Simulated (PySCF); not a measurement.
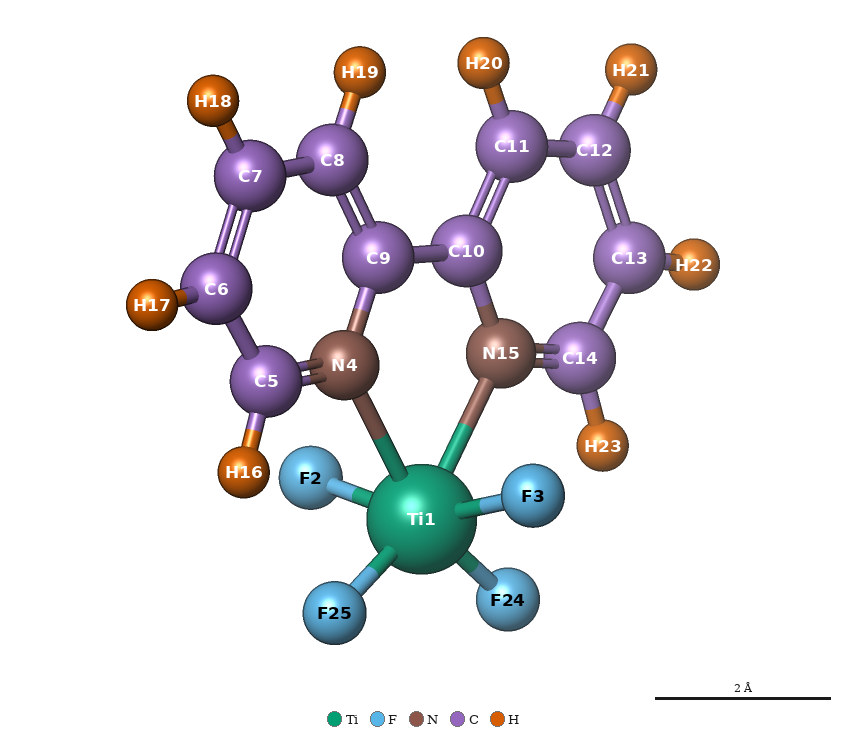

The species is neutral and a spin singlet. The computed structure is the end point of a PBE0-D3(BJ)/def2-SVP optimisation. No frequency run is at hand to confirm it as a minimum.

Describe the coordination of atom 7.

Answer. C7 has 3 neighbours (C6 at 1.39, C8 at 1.39, H18 at 1.09 Å); the arrangement is trigonal planar.

What is the geometry at C5?

Answer. C5 has 3 neighbours (N4 at 1.33, C6 at 1.39, H16 at 1.09 Å); the arrangement is trigonal planar.

How are the neighbours of atom 9 arranged?

Answer. C9 has 3 neighbours (N4 at 1.34, C8 at 1.40, C10 at 1.48 Å); the arrangement is trigonal planar.

How are the neighbours of atom 6 arranged?

Answer. C6 has 3 neighbours (C5 at 1.39, C7 at 1.39, H17 at 1.09 Å); the arrangement is trigonal planar.

What is the dihedral angle N4–C9–C10–N15?

Answer. 0° in size, that is syn (eclipsed).

Time and hardware: the PBE0-D3(BJ)/def2-SVP geometry optimisation behind this (25 atoms in its input) took 6.5 min (wall time) on 2 threads of Intel Xeon 6975P-C, with a peak memory of 2.9 GiB. The host was shared with other jobs.
